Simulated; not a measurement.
# 1T-HgBr2 bilayer (AB) in a perpendicular field, part 3 of 4

What dipole does a perpendicular field induce in the 1T-HgBr2 bilayer (AB), and does the gap follow? A positive field points along +c.

Plane-wave DFT, LDA, built-in PAW (the session's first sound run).

So far, gap on the k-mesh (eV): step 3 (atoms held, field 0) 1.76; step 5 (field -0.03 V/Å) 1.76; step 6 (field 0.15 V/Å) 1.69; step 7 (field 0.25 V/Å) 1.61; step 8 (field -0.25 V/Å) 1.61.

**9. Response, atoms held**

This step: plane-wave DFT, LDA, built-in PAW; response to a field along the normal, atoms held.

The dipoles give the slope, and the difference of two potentials shows where the field is screened.

Numbers from this step:

| Property | Result |
| --- | --- |
| equivalent conductor thickness p/(ε₀AE) | 9.568 Å |
| distance between the outer atoms | 9.172 Å |

Table of dipole of the cell by applied field:

| applied field (V/Å) | dipole of the cell (e·Å) |
| --- | --- |
| -0.250 | -0.181 |
| -0.030 | -0.0217 |
| 0.000 | -7.6e-6 |
| 0.030 | 0.0217 |
| 0.150 | 0.109 |
| 0.250 | 0.181 |

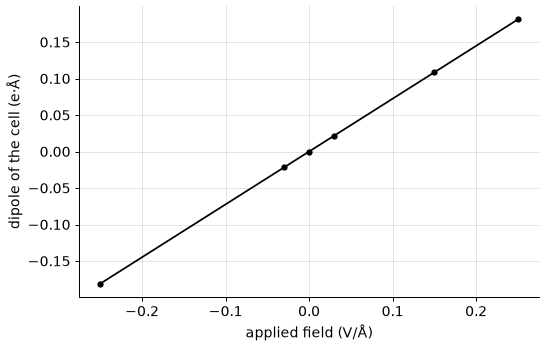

Dipole of the cell against applied field.

Local field over the applied field, running mean. From the potentials at -0.03 and 0.03 V/Å; running mean over 2.5 Å. Local field over applied field against z:

| z (Å) | local field over applied field |
| --- | --- |
| 6 | 0.976 |
| 8 | 0.522 |
| 10 | 0.112 |
| 12 | 0.175 |
| 14 | 0.343 |
| 16 | 0.112 |
| 18 | 0.185 |
| 20 | 0.791 |
| 22 | 0.997 |

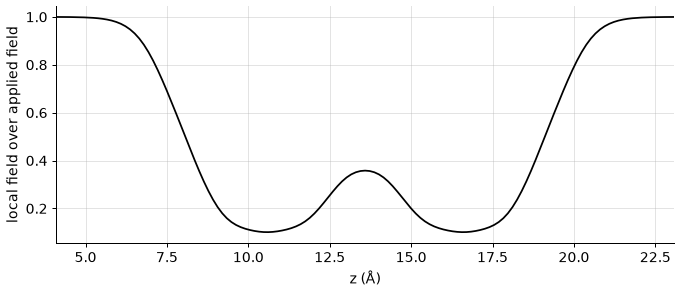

Local field over applied field against z.

The induced electron density oscillates, so the rows of the table below give means over windows of 2.83 Å about each position, cut where the curve ends. Its maxima inside the range that stand out by 2 % of the span (Å: e/Å³ per V/Å): 8.1: 0.00345, 10.9: 6.0e-4, 14.3: 0.00234, 17.0: 6.3e-4. Its minima: 10.2: -6.3e-4, 12.9: -0.00234, 16.3: -6.0e-4, 19.1: -0.00345.

Electrons, planar mean, per unit field. Induced electron density against z; means over each step:

| z (Å) | induced electron density (e/Å³ per V/Å) |
| --- | --- |
| 5.52 | 1.3e-4 |
| 8.35 | 0.00167 |
| 11.18 | -2.9e-4 |
| 14.01 | 2.8e-4 |
| 16.84 | -1.2e-4 |
| 19.67 | -0.00166 |
| 22.50 | -2.6e-5 |

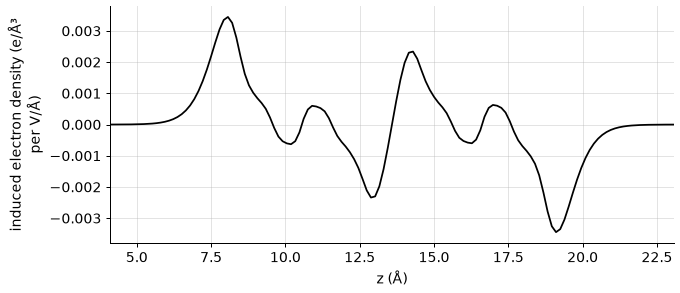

Induced electron density, plotted against z.

The smaller of the gaps on the path and on the k-mesh, counted as 0 under 0.03 eV. Table of gap by applied field:

| applied field (V/Å) | gap (eV) |
| --- | --- |
| -0.250 | 1.61 |
| -0.030 | 1.76 |
| 0.000 | 1.76 |
| 0.030 | 1.76 |
| 0.150 | 1.69 |
| 0.250 | 1.61 |

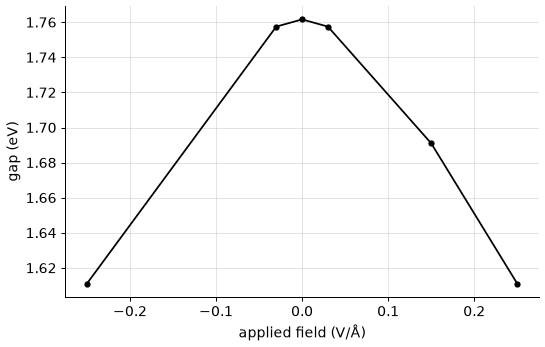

Gap, plotted against applied field.

By hand: between -0.03 and 0.03 V/Å the dipole changes by 0.04345 e·Å, a slope of 0.7241 e·Å²/V. A perfect conductor of thickness t has p = ε₀AEt, so t = 180.95 × 0.7241 / 13.694 = 9.57 Å (e/ε₀ = 180.95 V·Å, A in Å²).

The induced dipole is that of a conductor 9.57 Å thick.

**10. Relaxing in the field, field 0.1 V/Å**

This step: plane-wave DFT, LDA, built-in PAW.

Now the atoms may follow the field. A weak field makes forces of meV/Å to tens of meV/Å, so the force tolerance is set well below the usual one.

File input.yaml:

```yaml
crystal:
  lattice:
    - [3.9765482592, 0.0, 0.0]
    - [-1.9882741296, 3.4437918118, 0.0]
    - [0.0, 0.0, 27.1716309667]
  atoms:
    - { symbol: Br, position: [0.6666666667, 0.3333333333, 0.3312278167] }
    - { symbol: Hg, position: [0.0, 0.0, 0.388604556] }
    - { symbol: Br, position: [0.3333333333, 0.6666666667, 0.4460840698] }
    - { symbol: Br, position: [0.0, 0.0, 0.5539159302] }
    - { symbol: Hg, position: [0.3333333333, 0.6666666667, 0.611395444] }
    - { symbol: Br, position: [0.6666666667, 0.3333333333, 0.6687721833] }
kpoints:
  mp_grid: { grid: [12, 12, 1] }
hamiltonian:
  xc: lda
scf:
  occupations: { method: fermi_dirac, width: 0.02585 }
  convergence: { dr2_threshold: 1.0e-10 }
efield:
  axis: 3
  dipole_correction: true
  ramp_position: 0.97
  ramp_width: 0.06
  amplitude: 0.1
relax:
  f_tol: 0.001
  max_steps: 60
output:
  write_potential: true
  write_density: true
  volumetric_format: npy
```

Run with:

```console
dft run input.yaml --threads 4 --pin off --max-ram 12288MiB --backend cpu --events-out ev --progress --plain --runs-dir out
```

Numbers of over 12 decimals in the logs are rounded to 6 here.

The program printed:

```text
[...]
Crystal: 6 atoms, lattice volume = 372.099 Å³
Basis set: ecut = 420 eV, 7339 PW (Γ)
Bands: 41, of which v1, the nominal top of the filled ones, is band 34 counted from 1 (33 counted from 0)
Symmetry: 6 space group operations
k-points: 19 of 144 (time reversal used)
[...]
SCF iter   1: F=—  HF=-37823.595774 eV  |F-HF|=—  |Δ(HF+E_count)|=         —  Δρ=1.95e-2  dr2=3.32e0  ethr=3.10e-3  p=0.084 e·Å  D=4.06e-2 V/Å  ΔV_dip=-1.10 eV  dr2_dipole=7.78e-4  V_vac-E_F(+/−)=6.36/4.98 eV  ⟨swp⟩=12.8  Hψ=4313  notcnv=0
[...]
SCF iter  12: F=-37822.616107 eV  HF=-37822.616107 eV  |F-HF|=7.28e-11  |Δ(HF+E_count)|=  7.28e-12  Δρ=5.44e-8  dr2=1.52e-11  ethr=1.00e-12  p=0.072 e·Å  D=3.52e-2 V/Å  ΔV_dip=-0.96 eV  dr2_dipole=8.57e-16  V_vac-E_F(+/−)=6.73/5.20 eV  ⟨swp⟩=7.0  Hψ=4197  notcnv=0
SCF 1 converged in 12 iterations: F = -37822.616107 eV  dr2 = 1.52e-11
[...]
relax step   1: F+E_penalty+E_count = -37822.61610747 eV  Δ(F+E_penalty+E_count) = +0.000e0 eV  max|allowed force component| = 3.600e-2 eV/Å  Δτ_max = 0.0000 Å  (12 SCF iters, accepted)
[...]
SCF iter   8: F=-37822.616263 eV  HF=-37822.616263 eV  |F-HF|=1.24e-10  |Δ(HF+E_count)|=  2.76e-10  Δρ=1.11e-7  dr2=8.56e-11  ethr=1.00e-12  p=0.077 e·Å  D=3.74e-2 V/Å  ΔV_dip=-1.02 eV  dr2_dipole=8.50e-14  V_vac-E_F(+/−)=6.71/5.24 eV  ⟨swp⟩=6.9  Hψ=4696  notcnv=0
SCF 2 converged in 8 iterations: F = -37822.616263 eV  dr2 = 8.56e-11
relax step   2: F+E_penalty+E_count = -37822.61626349 eV  Δ(F+E_penalty+E_count) = -1.560e-4 eV  max|allowed force component| = 9.391e-3 eV/Å  Δτ_max = 0.0117 Å  (8 SCF iters, accepted)
SCF iter   1: F=—  HF=-37822.616139 eV  |F-HF|=—  |Δ(HF+E_count)|=         —  Δρ=2.76e-4  dr2=1.53e-4  ethr=1.08e-5  p=0.077 e·Å  D=3.74e-2 V/Å  ΔV_dip=-1.02 eV  dr2_dipole=5.79e-6  V_vac-E_F(+/−)=6.71/5.24 eV  ⟨swp⟩=3.6  Hψ=1746  notcnv=0  defer=48
[...]
SCF iter   8: F=-37822.616286 eV  HF=-37822.616286 eV  |F-HF|=8.73e-11  |Δ(HF+E_count)|=  1.46e-11  Δρ=1.01e-7  dr2=3.54e-11  ethr=1.00e-12  p=0.076 e·Å  D=3.71e-2 V/Å  ΔV_dip=-1.01 eV  dr2_dipole=7.86e-14  V_vac-E_F(+/−)=6.71/5.23 eV  ⟨swp⟩=7.2  Hψ=4210  notcnv=0
SCF 3 converged in 8 iterations: F = -37822.616286 eV  dr2 = 3.54e-11
relax step   3: F+E_penalty+E_count = -37822.61628647 eV  Δ(F+E_penalty+E_count) = -2.298e-5 eV  max|allowed force component| = 4.836e-3 eV/Å  Δτ_max = 0.0080 Å  (8 SCF iters, accepted)
[...]
relax step   4: F+E_penalty+E_count = -37822.61620903 eV  Δ(F+E_penalty+E_count) = +7.744e-5 eV  max|allowed force component| = 2.403e-2 eV/Å  Δτ_max = 0.0037 Å  (8 SCF iters, rejected (line search))
[...]
relax step   5: F+E_penalty+E_count = -37822.61629378 eV  Δ(F+E_penalty+E_count) = -7.313e-6 eV  max|allowed force component| = 5.411e-4 eV/Å  Δτ_max = 0.0018 Å  (8 SCF iters, accepted)
SCF iter   1: F=—  HF=-37822.616103 eV  |F-HF|=—  |Δ(HF+E_count)|=         —  Δρ=4.95e-5  dr2=4.32e-6  ethr=1.78e-6  p=0.076 e·Å  D=3.70e-2 V/Å  ΔV_dip=-1.00 eV  dr2_dipole=1.39e-9  V_vac-E_F(+/−)=6.71/5.23 eV  ⟨swp⟩=2.0  Hψ=1355  notcnv=0  defer=48
[...]
SCF iter   6: F=-37822.616295 eV  HF=-37822.616295 eV  |F-HF|=1.46e-11  |Δ(HF+E_count)|=  1.46e-11  Δρ=1.04e-7  dr2=3.94e-11  ethr=1.00e-12  p=0.076 e·Å  D=3.70e-2 V/Å  ΔV_dip=-1.00 eV  dr2_dipole=3.88e-12  V_vac-E_F(+/−)=6.71/5.23 eV  ⟨swp⟩=7.8  Hψ=4507  notcnv=0
SCF 6 converged in 6 iterations: F = -37822.616295 eV  dr2 = 3.94e-11
relax step   6: F+E_penalty+E_count = -37822.61629521 eV  Δ(F+E_penalty+E_count) = -1.424e-6 eV  max|allowed force component| = 1.742e-4 eV/Å  Δτ_max = 0.0014 Å  (6 SCF iters, accepted)
[...]
the band table was solved once a step of the walk had ended and its energy, with any forces and stress, was formed, with the checks that follow a solve (4770 applications of the Hamiltonian). They found nothing against the state; the energy, forces and stress were not computed again (output.eigenvalues in the input reference)
[...]
SCF converged after 6 iterations
Free energy (F): -37822.616295 eV
[...]
Internal energy: -37822.616295 eV  (E = F + TS)
E sigma→0 (E₀):  -37822.616295 eV
Fermi energy:    -0.495434 eV
Dipole field:    D = 0.036986 V/Å  (p = 0.076057 e·Å, saw-weighted, corrected)
Work function:   not extracted (applied field tilts the vacuum); planar V_es + V_field profile in the machine report
[...]
--- Forces (eV/Å), atoms counted from 1 ---
  atom   1  Br     0.00000000    -0.00000000     0.00010189
  atom   2  Hg    -0.00000000    -0.00000000    -0.00015242
  atom   3  Br     0.00000000     0.00000000     0.00011120
  atom   4  Br     0.00000000    -0.00000000    -0.00001122
  atom   5  Hg     0.00000000     0.00000000     0.00015585
  atom   6  Br     0.00000000     0.00000000    -0.00007467
  max |Σ_I F_I| component: 1.31e-4 eV/Å
--- Band table (eV; the first three rows and the last of 19) ---
  k-point 0: bands = [... 30 lower, -1.5277, -1.5277, -1.3849, -1.3849, 0.3510, 1.1508, 3.2572, 3.3685, ... 3 higher]
  k-point 1: bands = [... 30 lower, -1.7276, -1.6058, -1.5611, -1.4100, 0.6197, 1.2631, 3.5470, 3.6669, ... 3 higher]
  k-point 2: bands = [... 30 lower, -2.1716, -1.7986, -1.6295, -1.4578, 1.1107, 1.4262, 4.0485, 4.2780, ... 3 higher]
  k-point 18: bands = [... 30 lower, -2.1342, -2.0346, -1.9336, -1.8303, 1.4428, 1.5476, 5.1618, 5.4583, ... 3 higher]
--- Relaxed structure (6 steps of the walk, 5 accepted, 0 SCFs on fresh bases) ---
  F+E_penalty+E_count = -37822.61629521 eV   max|allowed force component| = 1.742e-4 eV/Å
  atoms:
    - { symbol: Br, position: [0.666667, 0.333333, 0.331052] }
    - { symbol: Hg, position: [0, 0, 0.388625] }
    - { symbol: Br, position: [0.333333, 0.666667, 0.445926] }
    - { symbol: Br, position: [0, 0, 0.553957] }
    - { symbol: Hg, position: [0.333333, 0.666667, 0.611623] }
    - { symbol: Br, position: [0.666667, 0.333333, 0.668817] }
```

Run time: 25 s. Hardware: 4 threads of Arm Neoverse V2, shared host; peak memory 0.69 GiB; 99 s of CPU time.

Relaxation path:

| step | energy less that of the first step (eV) | largest force component (eV/Å) |
| --- | --- | --- |
| 1 | 0.0000 | 0.0360 |
| 2 | -0.0002 | 0.0094 |
| 3 | -0.0002 | 0.0048 |
| 4 | -0.0001 | 0.0240 |
| 5 | -0.0002 | 0.0005 |
| 6 | -0.0002 | 0.0002 |

Relaxation step 4 was tried and not accepted.

The run keeps the 6 symmetry operations that it works with, so distortions that break them were not tested.

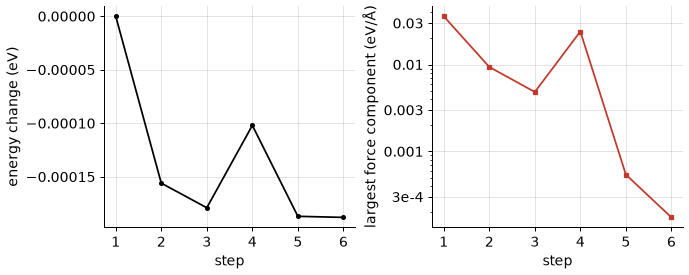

Energy and largest force along the relaxation.

Final coordinates:

```xyz
6
Lattice="3.9765 0.0000 0.0000 -1.9883 3.4438 0.0000 0.0000 0.0000 27.1716" Properties=species:S:1:pos:R:3
Br    1.9883    1.1479    8.9952
Hg    0.0000    0.0000   10.5596
Br    0.0000    2.2959   12.1165
Br    0.0000    0.0000   15.0519
Hg    0.0000    2.2959   16.6188
Br    1.9883    1.1479   18.1728
```

This step gave:

```
gap on the k-mesh       : 1.736 eV
dipole along the normal : 0.07606 e·Å
```

The relaxation took 6 steps and lowered the energy by 1.9e-4 eV; the largest force on the free atoms ends at 1.7e-4 eV/Å.

The dipole is 0.0761 e·Å, and the gap on the mesh 1.736 eV.

**11. Field on, atoms free, field -0.1 V/Å**

The opposite sign, again from the field-free geometry; the difference of the two cancels what relaxes without a field.

Edit input.yaml of step 10 so:

```diff
@@ -24,3 +24,3 @@
   ramp_width: 0.06
-  amplitude: 0.1
+  amplitude: -0.1
 relax:
```

The program printed:

```text
[...]
Crystal: 6 atoms, lattice volume = 372.099 Å³
Basis set: ecut = 420 eV, 7339 PW (Γ)
Bands: 41, of which v1, the nominal top of the filled ones, is band 34 counted from 1 (33 counted from 0)
Symmetry: 6 space group operations
k-points: 19 of 144 (time reversal used)
[...]
F+E_penalty+E_count = -37822.61629521 eV   max|allowed force component| = 1.743e-4 eV/Å
  atoms:
    - { symbol: Br, position: [0.666667, 0.333333, 0.331183] }
    - { symbol: Hg, position: [-1.9952204192957333e-19, 0, 0.388377] }
    - { symbol: Br, position: [0.333333, 0.666667, 0.446043] }
    - { symbol: Br, position: [1.3861403229334326e-19, 0, 0.554074] }
    - { symbol: Hg, position: [0.333333, 0.666667, 0.611375] }
    - { symbol: Br, position: [0.666667, 0.333333, 0.668948] }
[key lines of the parts left out:]
SCF converged after 6 iterations
Free energy (F): -37822.616295 eV
Fermi energy:    -0.495434 eV
Dipole field:    D = -0.036987 V/Å  (p = -0.076058 e·Å, saw-weighted, corrected)
```

The job ended after 26 s (4 threads; peak memory 0.69 GiB; 1.7 min of CPU time).

Relaxation path:

| step | energy less that of the first step (eV) | largest force component (eV/Å) |
| --- | --- | --- |
| 1 | 0.0000 | 0.0360 |
| 2 | -0.0002 | 0.0094 |
| 3 | -0.0002 | 0.0048 |
| 4 | -0.0001 | 0.0240 |
| 5 | -0.0002 | 0.0005 |
| 6 | -0.0002 | 0.0002 |

Relaxation step 4 was tried and not accepted.

The run keeps the 6 symmetry operations that it works with, so distortions that break them were not tested.

The relaxed structure:

```cif
data_structure
_symmetry_space_group_name_H-M 'P 1'
_symmetry_Int_Tables_number 1
_cell_length_a 3.9765
_cell_length_b 3.9765
_cell_length_c 27.1716
_cell_angle_alpha 90.000
_cell_angle_beta 90.000
_cell_angle_gamma 120.000
_cell_volume 372.10
loop_
_atom_site_label
_atom_site_type_symbol
_atom_site_fract_x
_atom_site_fract_y
_atom_site_fract_z
_atom_site_occupancy
Br1 Br 0.66667 0.33333 0.33118 1
Hg2 Hg 0.00000 0.00000 0.38838 1
Br3 Br 0.33333 0.66667 0.44604 1
Br4 Br 0.00000 0.00000 0.55407 1
Hg5 Hg 0.33333 0.66667 0.61137 1
Br6 Br 0.66667 0.33333 0.66895 1
```

This step gave:

```yaml
dipole_along_the_normal: -0.07606 e·Å
```

The relaxation took 6 steps and lowered the energy by 1.9e-4 eV; the largest force on the free atoms ends at 1.7e-4 eV/Å.

The dipole is -0.0761 e·Å, and the gap on the mesh 1.736 eV.

**12. Response, atoms relaxed**

This step: plane-wave DFT, LDA, built-in PAW; response to a field along the normal, atoms relaxed.

The same analysis on the two relaxed runs holds the ionic part too; their mesh is coarser, so small differences from the held value can come from that.

This step gave:

```
equivalent conductor thickness p/(ε₀AE) : 10.05 Å
distance between the outer atoms        : 9.178 Å
```

Dipole of the cell against applied field:

| applied field (V/Å) | dipole of the cell (e·Å) |
| --- | --- |
| -0.1000 | -0.0761 |
| 0.1000 | 0.0761 |

Local field over the applied field, running mean. From the potentials at -0.1 and 0.1 V/Å; running mean over 2.5 Å. The local field over applied field by z:

| z (Å) | local field over applied field |
| --- | --- |
| 6 | 0.973 |
| 8 | 0.632 |
| 10 | -0.158 |
| 12 | 0.222 |
| 14 | 0.337 |
| 16 | -0.139 |
| 18 | 0.215 |
| 20 | 0.681 |
| 22 | 0.996 |

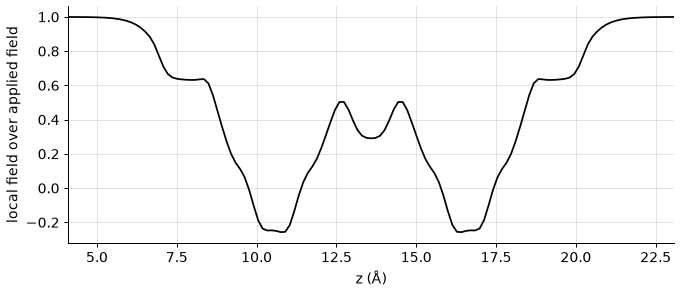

Local field over applied field against z.

The induced electron density oscillates, so the rows of the table below give means over windows of 2.83 Å about each position, cut where the curve ends. Its maxima inside the range that stand out by 2 % of the span (Å: e/Å³ per V/Å): 8.2: 0.00936, 11.0: 0.0677, 14.3: 0.00777, 17.0: 0.0680. Its minima: 10.2: -0.0680, 12.9: -0.00777, 16.1: -0.0677, 19.0: -0.00936.

Electrons, planar mean, per unit field. Induced electron density against z; means over each step:

| z (Å) | induced electron density (e/Å³ per V/Å) |
| --- | --- |
| 5.52 | 1.5e-4 |
| 8.35 | 7.1e-5 |
| 11.18 | 0.00264 |
| 14.01 | -1.0e-4 |
| 16.84 | 5.6e-4 |
| 19.67 | -0.00329 |
| 22.50 | -2.7e-5 |

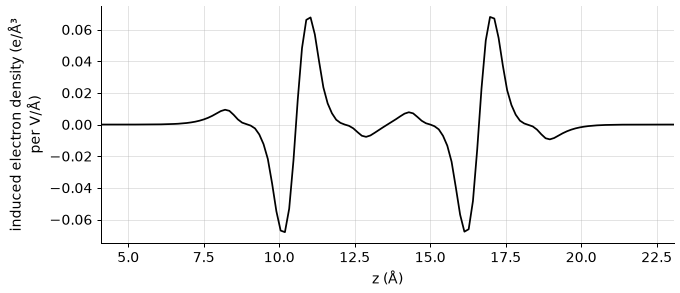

Induced electron density, plotted against z.

The induced dipole is that of a conductor 10.05 Å thick.

(Continued in part 4 of 4.)

[Logs are printed without paths, hosts, clocks, repeated set-up lines and the standing remarks that a program may print on its own settings, such as how far it seeks lower states.]

[Hosts, paths, dates, database ids (printed as entryN), source tags and the programs' standing remarks are cut or masked in the printed files.]

[Maps of the electrostatic potential energy from the program leave out the sawtooth potential of an applied field or a dipole correction, so their vacuum need not be flat; planar profiles and work functions include it.]
